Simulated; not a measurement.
**Alloy of AlN and BN (3 of 48 Al sites exchanged), 96 atoms**

Wanted: the relaxed alloy cell and its gap (PBEsol and HSE06).

Program: an electronic-structure code, PAW, plane waves. These are calculated values, not measurements.

## 1. The system as built

96 atoms (45 Al, 3 B, 48 N); a = 9.238 Å, b = 10.668 Å, c = 9.873 Å, α = 90.00°, β = 90.00°, γ = 90.00°. All atoms were shaken off their sites by about 0.02 Å along each axis.

Steps to follow: (2) PBEsol cell relaxation at the single k point (½, ½, ½), on 7 threads of Arm Neoverse-V2; (3) HSE06 single point at the Γ point alone, on 7 threads of Arm Neoverse-V2.

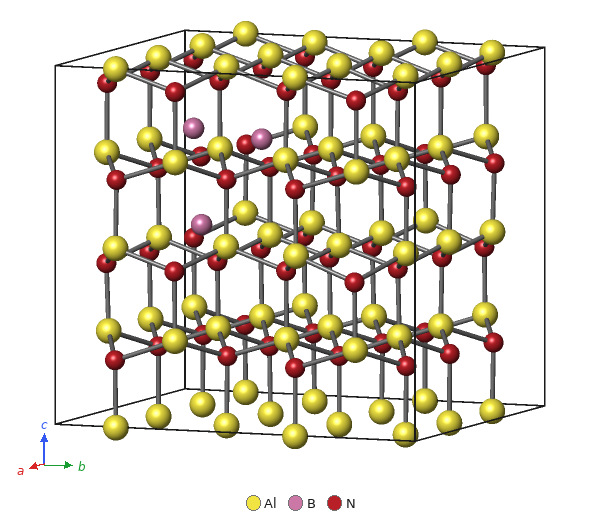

Start, viewed slightly off an axis; aluminium yellow, boron pink, nitrogen red. Atoms on faces are repeated.

## 2. Relaxing cell and atoms with PBEsol

File in.yaml:

```yaml
crystal:
  lattice:
    - [9.238341, 0.000000, 0.000000]
    - [0.000000, 10.667517, 0.000000]
    - [0.000000, 0.000000, 9.873429]
  atoms:
    - { symbol: Al, position: [0.167948, 0.086794, 0.248528] }
    - { symbol: Al, position: [0.003361, 0.334263, 0.248001] }
    - { symbol: Al, position: [0.000264, 0.334067, 0.746208] }
    - { symbol: Al, position: [0.501037, 0.085250, 0.247696] }
    - { symbol: Al, position: [0.499608, 0.081968, 0.749766] }
    - { symbol: Al, position: [0.331804, 0.333497, 0.250262] }
    - { symbol: Al, position: [0.167953, 0.585724, 0.246129] }
    - { symbol: Al, position: [0.164509, 0.582791, 0.748477] }
    - { symbol: Al, position: [0.000850, 0.834221, 0.246646] }
    - { symbol: Al, position: [0.999181, 0.836905, 0.743857] }
    - { symbol: Al, position: [0.835970, 0.089832, 0.248566] }
    - { symbol: Al, position: [0.832665, 0.083449, 0.746422] }
    - { symbol: Al, position: [0.669337, 0.333972, 0.250753] }
    - { symbol: Al, position: [0.664391, 0.337227, 0.751140] }
    - { symbol: Al, position: [0.504295, 0.585882, 0.249863] }
    - { symbol: Al, position: [0.500047, 0.585635, 0.745931] }
    - { symbol: Al, position: [0.336310, 0.832027, 0.247700] }
    - { symbol: Al, position: [0.335178, 0.830884, 0.745390] }
    - { symbol: Al, position: [0.832578, 0.582718, 0.247607] }
    - { symbol: Al, position: [0.834481, 0.580451, 0.748390] }
    - { symbol: Al, position: [0.666713, 0.836269, 0.250342] }
    - { symbol: Al, position: [0.671861, 0.831219, 0.746492] }
    - { symbol: Al, position: [0.999824, 0.167717, 0.498753] }
    - { symbol: Al, position: [0.000990, 0.169260, 0.998683] }
    - { symbol: Al, position: [0.330222, 0.167857, 0.996885] }
    - { symbol: Al, position: [0.167646, 0.413210, 0.499309] }
    - { symbol: Al, position: [0.161430, 0.418618, 0.000951] }
    - { symbol: Al, position: [0.998721, 0.668867, 0.501053] }
    - { symbol: Al, position: [0.003051, 0.667949, 0.998388] }
    - { symbol: Al, position: [0.665560, 0.168338, 0.496164] }
    - { symbol: Al, position: [0.666239, 0.166933, 0.996896] }
    - { symbol: Al, position: [0.498108, 0.416430, 0.498210] }
    - { symbol: Al, position: [0.500040, 0.418365, 0.998814] }
    - { symbol: Al, position: [0.333173, 0.667219, 0.499275] }
    - { symbol: Al, position: [0.335883, 0.667545, 0.001090] }
    - { symbol: Al, position: [0.165760, 0.914115, 0.497281] }
    - { symbol: Al, position: [0.166935, 0.913897, 0.997556] }
    - { symbol: Al, position: [0.833994, 0.415034, 0.499013] }
    - { symbol: Al, position: [0.832604, 0.416040, 0.999896] }
    - { symbol: Al, position: [0.660421, 0.666858, 0.497480] }
    - { symbol: Al, position: [0.665689, 0.669029, 0.998285] }
    - { symbol: Al, position: [0.498230, 0.913964, 0.502484] }
    - { symbol: Al, position: [0.500651, 0.915306, 0.997909] }
    - { symbol: Al, position: [0.833200, 0.914486, 0.503788] }
    - { symbol: Al, position: [0.835781, 0.914629, 0.998282] }
    - { symbol: B, position: [0.167666, 0.084355, 0.747114] }
    - { symbol: B, position: [0.331514, 0.332959, 0.745039] }
    - { symbol: B, position: [0.330859, 0.165487, 0.498399] }
    - { symbol: N, position: [0.002471, 0.167215, 0.186545] }
    - { symbol: N, position: [0.997586, 0.169831, 0.689225] }
    - { symbol: N, position: [0.331521, 0.170353, 0.191105] }
    - { symbol: N, position: [0.331889, 0.163732, 0.688629] }
    - { symbol: N, position: [0.168811, 0.417395, 0.191344] }
    - { symbol: N, position: [0.167887, 0.417393, 0.689286] }
    - { symbol: N, position: [0.000144, 0.666970, 0.188445] }
    - { symbol: N, position: [0.996786, 0.665880, 0.686475] }
    - { symbol: N, position: [0.664820, 0.165881, 0.192271] }
    - { symbol: N, position: [0.666105, 0.165124, 0.689268] }
    - { symbol: N, position: [0.498381, 0.414422, 0.187956] }
    - { symbol: N, position: [0.499397, 0.416065, 0.688120] }
    - { symbol: N, position: [0.332577, 0.668969, 0.191121] }
    - { symbol: N, position: [0.336544, 0.664828, 0.689429] }
    - { symbol: N, position: [0.165406, 0.917028, 0.188888] }
    - { symbol: N, position: [0.164415, 0.919336, 0.688708] }
    - { symbol: N, position: [0.833338, 0.418580, 0.193272] }
    - { symbol: N, position: [0.836864, 0.417643, 0.686628] }
    - { symbol: N, position: [0.664435, 0.668332, 0.188867] }
    - { symbol: N, position: [0.669065, 0.663812, 0.689824] }
    - { symbol: N, position: [0.501399, 0.916620, 0.190441] }
    - { symbol: N, position: [0.499729, 0.918951, 0.690078] }
    - { symbol: N, position: [0.837042, 0.917291, 0.189572] }
    - { symbol: N, position: [0.831972, 0.916016, 0.688937] }
    - { symbol: N, position: [0.164662, 0.084035, 0.441883] }
    - { symbol: N, position: [0.167057, 0.083624, 0.939510] }
    - { symbol: N, position: [0.000897, 0.331584, 0.441780] }
    - { symbol: N, position: [0.999956, 0.333184, 0.942182] }
    - { symbol: N, position: [0.503882, 0.082748, 0.436833] }
    - { symbol: N, position: [0.503313, 0.084930, 0.938800] }
    - { symbol: N, position: [0.332959, 0.330742, 0.439732] }
    - { symbol: N, position: [0.332513, 0.336028, 0.941970] }
    - { symbol: N, position: [0.168110, 0.580780, 0.439127] }
    - { symbol: N, position: [0.164318, 0.582101, 0.941534] }
    - { symbol: N, position: [0.000761, 0.832070, 0.435158] }
    - { symbol: N, position: [0.996741, 0.835040, 0.942077] }
    - { symbol: N, position: [0.833853, 0.082479, 0.436841] }
    - { symbol: N, position: [0.833758, 0.084714, 0.939358] }
    - { symbol: N, position: [0.669815, 0.331628, 0.438076] }
    - { symbol: N, position: [0.665316, 0.336153, 0.941182] }
    - { symbol: N, position: [0.497042, 0.580640, 0.442202] }
    - { symbol: N, position: [0.497502, 0.585294, 0.939352] }
    - { symbol: N, position: [0.333190, 0.834582, 0.439652] }
    - { symbol: N, position: [0.332601, 0.831935, 0.940536] }
    - { symbol: N, position: [0.834094, 0.582149, 0.439027] }
    - { symbol: N, position: [0.834240, 0.583445, 0.941050] }
    - { symbol: N, position: [0.664557, 0.831079, 0.440139] }
    - { symbol: N, position: [0.665016, 0.831653, 0.935989] }
kpoints:
  mp_grid: { grid: [1, 1, 1], shift: [0.5, 0.5, 0.5] }
hamiltonian:
  xc: pbesol
scf:
  occupations: { method: fermi_dirac, width: 0.01 }
relax:
  f_tol: 0.03
  max_steps: 80
  escape_saddle: false
  adjacent_minimum: "off"
  cell: { fix: [alpha, beta, gamma] }
output:
  forces: true
  eigenvalues: true
  populations: true
```

The log of this run was not kept. Its report gave:

```csv
item,value
plane waves,19053
k points,1
bands,288
electrons,384
SCF iterations of the last step,8
free energy (eV),-42365.9990
E at zero smearing (eV),-42365.9990
Fermi energy (eV),9.670
largest force (eV/Å),0.014 on atom 47
pressure (GPa),0.02
```

Run time: 44 s. Hardware: 7 threads of Arm Neoverse-V2, shared host; peak memory 1.9 GiB.

Step by step (solves on a freshly chosen basis count as rows, and their energies jump a little):

```csv
accepted step,energy change (eV),largest force component (eV/Å),SCF cycles,pressure (GPa)
1,0.000,3.032,8,2.27
2,-4.708,1.886,7,1.22
3,-5.869,1.014,6,-0.25
4,-5.989,0.272,6,0.43
5,-6.007,0.044,6,-0.05
6,-6.008,0.013,6,0.01
7,-6.013,0.013,8,0.02
```

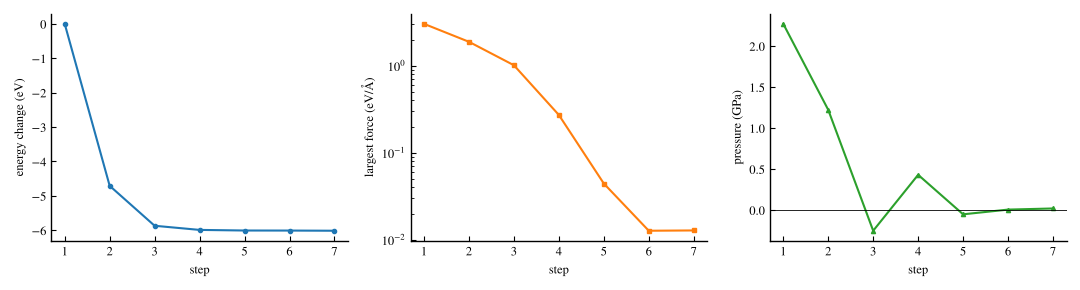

Energy, largest force component and pressure along the relaxation.

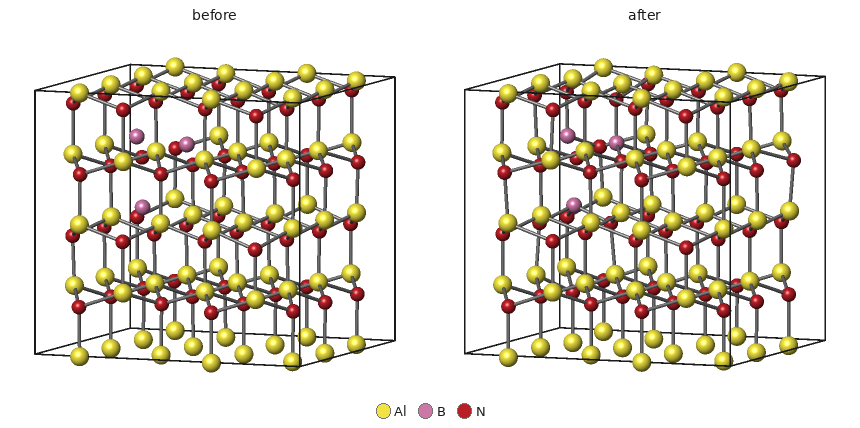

Before and after, at one scale.

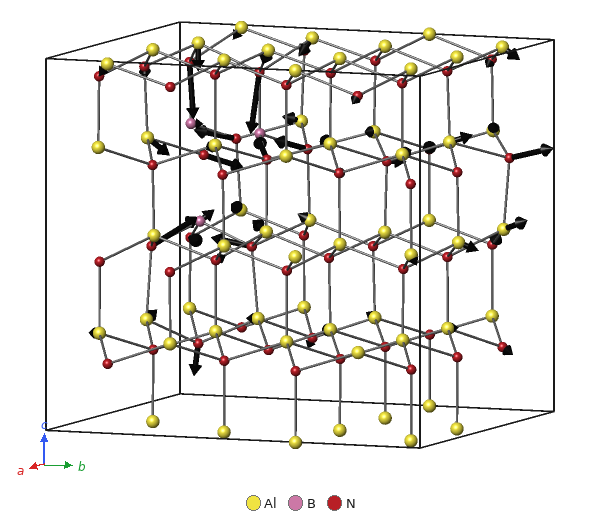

The relaxed cell; black arrows show the larger shifts of the atoms, drawn 6 times longer.

|  | before | after | change |
| --- | --- | --- | --- |
| a (Å) | 9.238 | 9.203 | -0.38 % |
| b (Å) | 10.668 | 10.701 | +0.31 % |
| c (Å) | 9.873 | 9.883 | +0.10 % |
| volume (Å³/atom) | 10.136 | 10.139 | +0.03 % |

Bond lengths by pair after relaxation (within a distance cut, which drops stretched bonds):

```csv
pair,count,mean (Å),spread (Å),least,most
Al–N,180,1.890,0.018,1.859,1.959
B–N,12,1.675,0.063,1.617,1.787
```

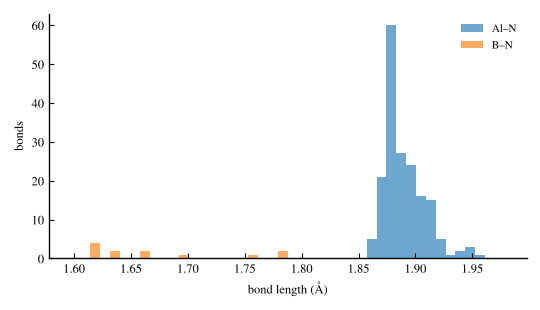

Spread of the bond lengths.

Spacing of the frontier levels at the single k point (½, ½, ½): 5.49 eV (6.928 to 12.413 eV).

## 3. Single point with HSE06

File in.yaml:

```yaml
crystal:
  lattice:
    - [9.203312, 0.000000, 0.000000]
    - [0.000000, 10.700638, 0.000000]
    - [0.000000, 0.000000, 9.883467]
  atoms:
    - { symbol: Al, position: [0.171842, 0.087135, 0.250831] }
    - { symbol: Al, position: [0.001387, 0.332298, 0.248793] }
    - { symbol: Al, position: [0.009335, 0.327766, 0.749860] }
    - { symbol: Al, position: [0.493640, 0.087266, 0.252455] }
    - { symbol: Al, position: [0.491669, 0.089274, 0.741563] }
    - { symbol: Al, position: [0.332545, 0.327631, 0.250853] }
    - { symbol: Al, position: [0.167613, 0.580975, 0.249148] }
    - { symbol: Al, position: [0.170850, 0.580059, 0.749508] }
    - { symbol: Al, position: [0.002758, 0.835566, 0.249312] }
    - { symbol: Al, position: [0.004681, 0.839017, 0.748461] }
    - { symbol: Al, position: [0.834560, 0.083710, 0.249091] }
    - { symbol: Al, position: [0.837530, 0.081708, 0.748953] }
    - { symbol: Al, position: [0.665098, 0.333864, 0.248821] }
    - { symbol: Al, position: [0.662551, 0.331401, 0.749525] }
    - { symbol: Al, position: [0.498231, 0.580561, 0.249291] }
    - { symbol: Al, position: [0.493481, 0.578320, 0.748556] }
    - { symbol: Al, position: [0.332124, 0.835137, 0.248528] }
    - { symbol: Al, position: [0.332219, 0.840397, 0.749747] }
    - { symbol: Al, position: [0.833689, 0.583947, 0.249778] }
    - { symbol: Al, position: [0.835297, 0.582944, 0.749076] }
    - { symbol: Al, position: [0.665409, 0.833893, 0.249508] }
    - { symbol: Al, position: [0.664434, 0.832416, 0.748762] }
    - { symbol: Al, position: [0.009093, 0.166017, 0.503277] }
    - { symbol: Al, position: [0.003074, 0.165502, 0.993538] }
    - { symbol: Al, position: [0.331644, 0.167911, 0.984201] }
    - { symbol: Al, position: [0.172432, 0.408686, 0.503380] }
    - { symbol: Al, position: [0.169562, 0.414632, 0.993496] }
    - { symbol: Al, position: [0.003503, 0.667713, 0.498989] }
    - { symbol: Al, position: [0.001165, 0.667523, 0.999245] }
    - { symbol: Al, position: [0.662705, 0.168053, 0.499058] }
    - { symbol: Al, position: [0.665487, 0.165953, 0.998818] }
    - { symbol: Al, position: [0.492594, 0.407444, 0.503540] }
    - { symbol: Al, position: [0.495588, 0.413815, 0.992312] }
    - { symbol: Al, position: [0.332544, 0.666817, 0.499241] }
    - { symbol: Al, position: [0.333173, 0.667875, 0.999407] }
    - { symbol: Al, position: [0.172603, 0.927359, 0.503544] }
    - { symbol: Al, position: [0.167496, 0.922079, 0.992636] }
    - { symbol: Al, position: [0.833995, 0.416836, 0.499544] }
    - { symbol: Al, position: [0.833606, 0.416492, 0.998825] }
    - { symbol: Al, position: [0.663751, 0.665594, 0.499188] }
    - { symbol: Al, position: [0.665405, 0.665872, 0.999049] }
    - { symbol: Al, position: [0.495359, 0.922086, 0.499405] }
    - { symbol: Al, position: [0.500058, 0.919620, 0.998770] }
    - { symbol: Al, position: [0.833758, 0.916927, 0.499514] }
    - { symbol: Al, position: [0.833342, 0.916245, 0.999259] }
    - { symbol: B, position: [0.165945, 0.089166, 0.747660] }
    - { symbol: B, position: [0.327483, 0.331060, 0.747856] }
    - { symbol: B, position: [0.326728, 0.170548, 0.504561] }
    - { symbol: N, position: [0.002832, 0.165967, 0.187045] }
    - { symbol: N, position: [0.019336, 0.157213, 0.695637] }
    - { symbol: N, position: [0.332100, 0.168084, 0.176162] }
    - { symbol: N, position: [0.315787, 0.176489, 0.682153] }
    - { symbol: N, position: [0.169528, 0.415028, 0.186877] }
    - { symbol: N, position: [0.186362, 0.407687, 0.695838] }
    - { symbol: N, position: [0.001468, 0.668147, 0.191205] }
    - { symbol: N, position: [0.004675, 0.668540, 0.690249] }
    - { symbol: N, position: [0.665031, 0.166467, 0.192009] }
    - { symbol: N, position: [0.668842, 0.166446, 0.688933] }
    - { symbol: N, position: [0.495780, 0.414611, 0.186240] }
    - { symbol: N, position: [0.477477, 0.403724, 0.695916] }
    - { symbol: N, position: [0.333067, 0.668167, 0.190764] }
    - { symbol: N, position: [0.331605, 0.671921, 0.689951] }
    - { symbol: N, position: [0.167248, 0.922256, 0.186312] }
    - { symbol: N, position: [0.169499, 0.941575, 0.695708] }
    - { symbol: N, position: [0.833742, 0.417131, 0.190645] }
    - { symbol: N, position: [0.836736, 0.413958, 0.691123] }
    - { symbol: N, position: [0.665055, 0.666635, 0.190960] }
    - { symbol: N, position: [0.663523, 0.662847, 0.690313] }
    - { symbol: N, position: [0.499502, 0.920566, 0.191482] }
    - { symbol: N, position: [0.499638, 0.920337, 0.688924] }
    - { symbol: N, position: [0.833503, 0.916874, 0.190716] }
    - { symbol: N, position: [0.833110, 0.915343, 0.689786] }
    - { symbol: N, position: [0.188263, 0.095336, 0.443762] }
    - { symbol: N, position: [0.167561, 0.085325, 0.913134] }
    - { symbol: N, position: [0.001241, 0.331749, 0.441788] }
    - { symbol: N, position: [0.000156, 0.332559, 0.939427] }
    - { symbol: N, position: [0.477946, 0.094895, 0.449258] }
    - { symbol: N, position: [0.499873, 0.083905, 0.933439] }
    - { symbol: N, position: [0.331904, 0.310745, 0.443712] }
    - { symbol: N, position: [0.331605, 0.331180, 0.913092] }
    - { symbol: N, position: [0.168526, 0.576656, 0.441278] }
    - { symbol: N, position: [0.167345, 0.582345, 0.940006] }
    - { symbol: N, position: [0.006186, 0.837338, 0.441934] }
    - { symbol: N, position: [0.001332, 0.833819, 0.939216] }
    - { symbol: N, position: [0.835774, 0.084568, 0.441538] }
    - { symbol: N, position: [0.833496, 0.082454, 0.939976] }
    - { symbol: N, position: [0.665341, 0.334328, 0.440679] }
    - { symbol: N, position: [0.666465, 0.332501, 0.939917] }
    - { symbol: N, position: [0.496842, 0.576344, 0.441788] }
    - { symbol: N, position: [0.498380, 0.581706, 0.939239] }
    - { symbol: N, position: [0.331389, 0.833678, 0.440223] }
    - { symbol: N, position: [0.333746, 0.834149, 0.940169] }
    - { symbol: N, position: [0.834171, 0.584590, 0.441018] }
    - { symbol: N, position: [0.833878, 0.583208, 0.940185] }
    - { symbol: N, position: [0.663587, 0.834841, 0.440843] }
    - { symbol: N, position: [0.665778, 0.832454, 0.940279] }
kpoints:
  mp_grid: { grid: [1, 1, 1] }
hamiltonian:
  xc: hse06
scf:
  occupations: { method: fermi_dirac, width: 0.01 }
output:
  forces: true
  eigenvalues: true
  populations: true
  eigenstates: { kpoints: [[0, 0, 0]], e_range: [-6.0, 6.0], localisation: true }
```

From the report of the run (the log itself wasn't saved):

```csv
item,value
plane waves,19053
k points,1
bands,288
electrons,384
SCF iterations,15
outer exchange loops,2
free energy (eV),-43232.0836
E at zero smearing (eV),-43232.0836
Fermi energy (eV),9.286
largest force (eV/Å),0.295 on atom 60
```

Wall time 3.7 min (7 threads of Arm Neoverse-V2, shared host); peak memory 5.1 GiB.

At the Γ point alone the filled levels end at 6.483 eV and the empty ones begin at 12.090 eV, a spacing of 5.61 eV.

Frontier states and how far they spread:

```csv
level (eV),spin,filling,atoms sharing it,main element,its share,largest atom
-0.50,both,2.00,37.3,N,0.84,–
-0.44,both,2.00,34.1,N,0.85,–
-0.43,both,2.00,44.0,N,0.85,–
-0.41,both,2.00,34.0,N,0.85,–
-0.18,both,2.00,33.9,N,0.85,N52 (0.11)
-0.13,both,2.00,26.7,N,0.85,N52 (0.13)
0.00,both,2.00,49.8,N,0.86,–
5.61,both,0.00,91.4,N,0.54,–
```

The largest force by HSE06 is 0.29 eV/Å, on N60: the geometry is not this level's minimum.

## 4. Outcome

```
             level                     time   k points  top filled to lowest empty (eV)
PBEsol, relaxation     44 s (7 CPU threads)  (½, ½, ½)                             5.49
             HSE06  3.7 min (7 CPU threads)          Γ                             5.61
```

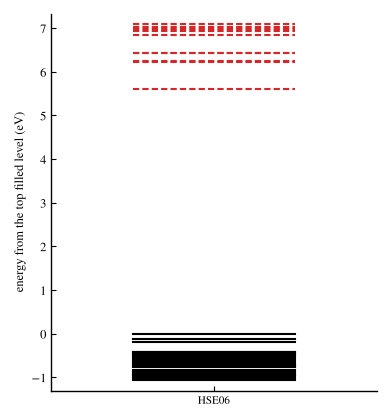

Levels near the gap by HSE06: filled black, empty red and dashed.

| quantity | value |
| --- | --- |
| relaxation | 7 recorded steps, 6.01 eV gained |
| largest shift | 0.30 Å (N77 and others alike) |
| relaxed cell | a = 9.203 Å, b = 10.701 Å, c = 9.883 Å, α = 90.00°, β = 90.00°, γ = 90.00° |
| mean bonds | Al–N 1.890, B–N 1.675 Å |

**What this shows.** The relaxation lowers the energy by 6.01 eV; the largest shift is 0.30 Å (N77 and others alike), while the volume changes by +0.0 %. The mean lengths of the listed bonds run from B–N 1.67 Å to Al–N 1.89 Å. The relaxation ran on other k points, so part of any difference from the later rows can come from the mesh. With one k point the spacing samples only the states that fold onto it, so it can exceed the gap over the zone.
